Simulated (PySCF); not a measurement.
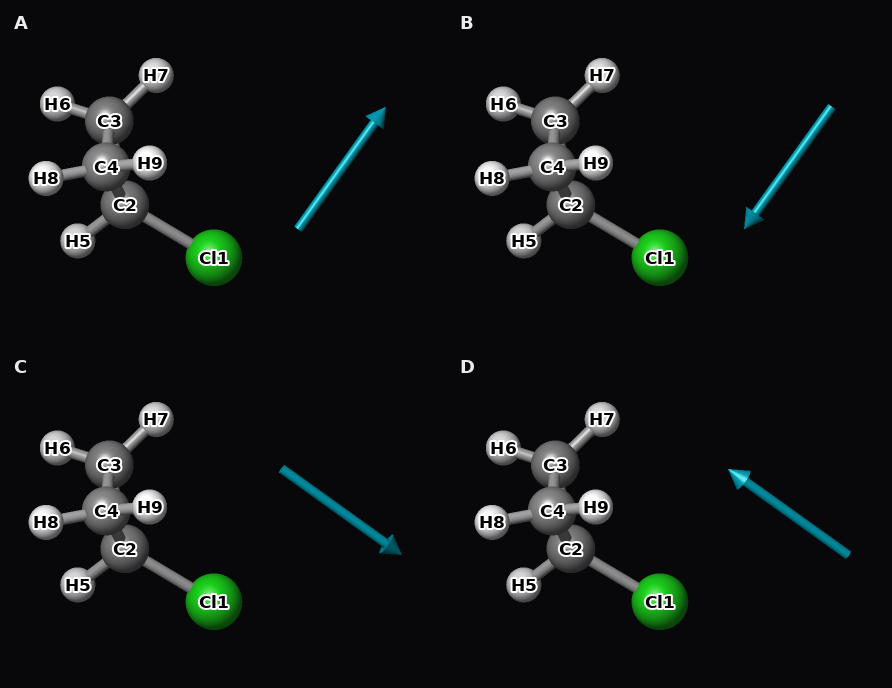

The same molecule four times, each with an arrow. Geometry: a frame of a GFN2-xTB molecular-dynamics simulation, not a minimum. Level of theory: PBE0/pcSseg-1, gas phase (PySCF 2.14.0).

Which arrow points along the dipole moment, from the negative to the positive end?

Answer. D. The dipole moment is 2.15 D; it points from the side of Cl1 to the side of H6, H8 (the outermost atoms at the two ends).

Cost: the PBE0/pcSseg-1 NMR shielding run behind this (9 atoms in its input) needed 14 s (wall time) on one thread (processor not recorded).
